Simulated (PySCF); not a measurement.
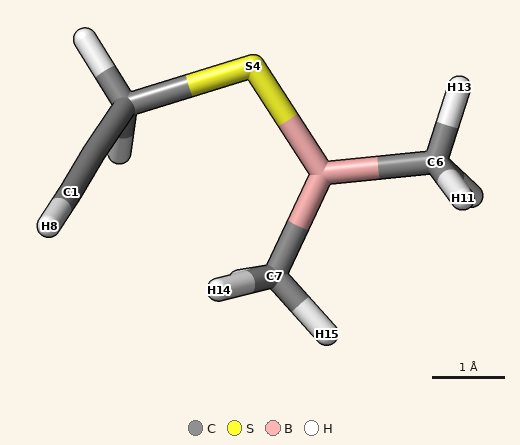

**Figure 1.** The structure (stick view, seen at a tilt; atoms are numbered from 1 in the order of the input).

**C5H9BS: NMR shielding calculation**

C5H9BS, SMILES C#CCSB(C)C, computed with GIAO wB97X-D/pcSseg-1 NMR shielding, non-relativistic, IEF-PCM chloroform (PySCF 2.14.0).

The geometry comes from this level: GFN2-xTB. Figures and captions count atoms from 1; the log counts them from 0 in places.

Output:
```
coarse grid: 13720 points
cycle   1  E = -618.7472858001  dE =  9.038e-01  |g| = 4.093e-01  |ddm| = 3.592e+00
cycle   2  E = -618.7756530818  dE = -2.837e-02  |g| = 3.039e-01  |ddm| = 7.130e-01
cycle   3  E = -618.7965268501  dE = -2.087e-02  |g| = 6.578e-02  |ddm| = 2.468e-01
cycle   4  E = -618.7973885389  dE = -8.617e-04  |g| = 3.799e-02  |ddm| = 8.066e-02
cycle   5  E = -618.7977419328  dE = -3.534e-04  |g| = 5.901e-03  |ddm| = 3.203e-02
cycle   6  E = -618.7977518225  dE = -9.890e-06  |g| = 1.701e-03  |ddm| = 1.014e-02
final grid: 127344 points
cycle   7  E = -618.8428717877  dE = -2.142e-04  |g| = 5.128e-03  |ddm| = 5.665e-02
cycle   8  E = -618.8428765621  dE = -4.774e-06  |g| = 3.082e-03  |ddm| = 8.301e-03
cycle   9  E = -618.8428786823  dE = -2.120e-06  |g| = 6.050e-04  |ddm| = 3.138e-03
cycle  10  E = -618.8428788388  dE = -1.565e-07  |g| = 1.747e-04  |ddm| = 1.155e-03
cycle  11  E = -618.8428788505  dE = -1.173e-08  |g| = 7.873e-05  |ddm| = 3.244e-04
cycle  12  E = -618.8428788526  dE = -2.080e-09  |g| = 3.542e-05  |ddm| = 1.258e-04
cycle  13  E = -618.8428788531  dE = -4.894e-10  |g| = 9.589e-06  |ddm| = 6.550e-05
```

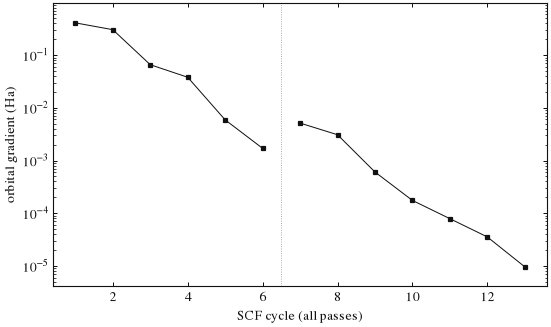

**Figure 2.** Convergence of the self-consistent field: orbital gradient against the SCF cycle. The dotted line marks the change from a coarse to the final integration grid. The first 6 cycles use a coarse grid, the final grid takes over at cycle 7, and the field converges after 13 cycles in all.

```
converged SCF energy = -618.8428788531

GIAO shielding tensors (ppm)
atom      isotropic    diamagn.    paramagn.     s11        s22        s33       span
  0 C      106.837     257.277    -150.440     35.171     41.786    243.554    208.383
  1 C       98.633     265.833    -167.201     -9.349      7.071    298.176    307.525
  2 C      165.161     252.052     -86.891    151.103    166.710    177.670     26.567
  3 S      386.321    1059.731    -673.410    218.479    457.021    483.462    264.983
  4 B       26.753     190.622    -163.869    -20.148    -14.937    115.344    135.493
  5 C      174.918     251.683     -76.765    157.344    178.511    188.899     31.555
  6 C      178.328     255.355     -77.027    162.257    186.173    186.554     24.297
  7 H       29.782      34.131      -4.349     24.496     24.892     39.959     15.463
  8 H       28.285      30.598      -2.313     24.336     26.825     33.693      9.358
  9 H       28.482      27.331       1.151     22.361     27.116     35.969     13.608
 10 H       30.877      30.118       0.758     27.424     28.483     36.722      9.299
 11 H       30.837      29.324       1.513     26.945     28.816     36.748      9.803
 12 H       30.998      30.233       0.765     26.326     30.650     36.019      9.693
 13 H       30.101      33.890      -3.790     23.937     30.235     36.129     12.192
 14 H       30.745      31.958      -1.214     26.352     29.425     36.457     10.106
 15 H       30.957      31.846      -0.889     26.312     29.945     36.613     10.300
```

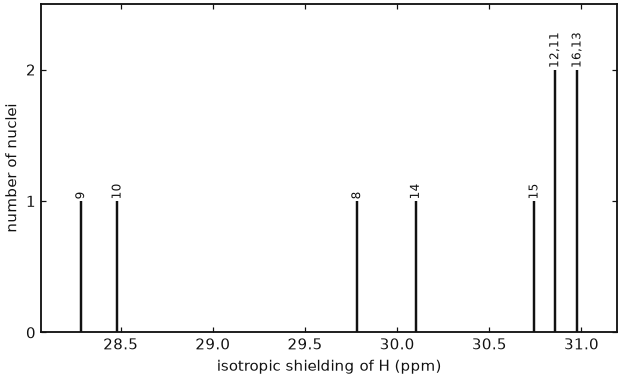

**Figure 3.** Isotropic shieldings of the hydrogen nuclei in this fixed geometry, labelled by atom number; shielding grows to the right, so chemical shift grows to the left. The least shielded is H9 (28.3 ppm), the most shielded H13 (31.0 ppm).

The run was set up as follows.

Input:
```
{"job": {"xc": "wB97X-D", "basis": "pcSseg-1", "solvent": "chloroform", "kind": "nmr", "pop": false}, "charge": 0, "multiplicity": 1}
C      2.950816     0.251053    -0.998451
C      2.324641    -0.427799    -0.235968
C      1.539758    -1.190183     0.696715
S      0.322481    -0.125794     1.603729
B     -0.930864     0.279031     0.409654
C     -2.112858     1.205319     0.904317
C     -0.891121    -0.272430    -1.071557
H      3.517224     0.821827    -1.671764
H      0.987652    -1.983672     0.192811
H      2.177637    -1.615484     1.472489
H     -2.110674     2.147490     0.356104
H     -3.082243     0.747552     0.710192
H     -2.064628     1.445108     1.964426
H      0.061305    -0.067751    -1.560172
H     -1.678389     0.150817    -1.690968
H     -1.018338    -1.356140    -1.092968
```

The first line tells a small driver script what to run in PySCF; the rest is the geometry in Å.

Launch command:
```bash
OMP_NUM_THREADS=1 python <driver script> task.json out
```

Summary:

- outcome: converged
- total energy: −618.842879 hartree
- HOMO: −9.41 eV
- LUMO: 1.51 eV
- dipole moment: 1.67 D
- isotropic shielding, C: 98.6 to 178.3 ppm
- isotropic shielding, S: 386.3 ppm
- isotropic shielding, B: 26.8 ppm
- isotropic shielding, H: 28.3 to 31.0 ppm
- hardware: 1 CPU thread, shared host
- wall time: 28 s
- peak memory: 0.92 GiB

Hardware used: one thread of Intel Xeon 6975P-C. The machine was shared with other jobs.
